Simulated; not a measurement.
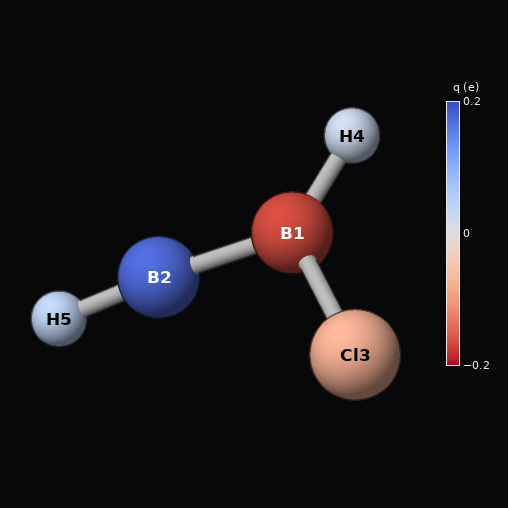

Atoms are coloured by their Mulliken charges. State: neutral, doublet. The geometry was computed by an optimisation with PBE-D4/def2-SVP. No frequency run is at hand to confirm it as a minimum. Method: UKS PBE-D4/def2-SVP.

Give the Mulliken charges atom by atom.

| atom | value (e) |
| --- | --- |
| B1 | −0.16 |
| B2 | 0.17 |
| Cl3 | −0.07 |
| H4 | 0.02 |
| H5 | 0.04 |

Mulliken values depend strongly on the basis set and can even reverse the polarity of a bond.

The run behind this (5 atoms in its input) took 19 s of wall time on 2 threads of Arm Neoverse V2. The host was shared, so the time is rough. The program was a development build.
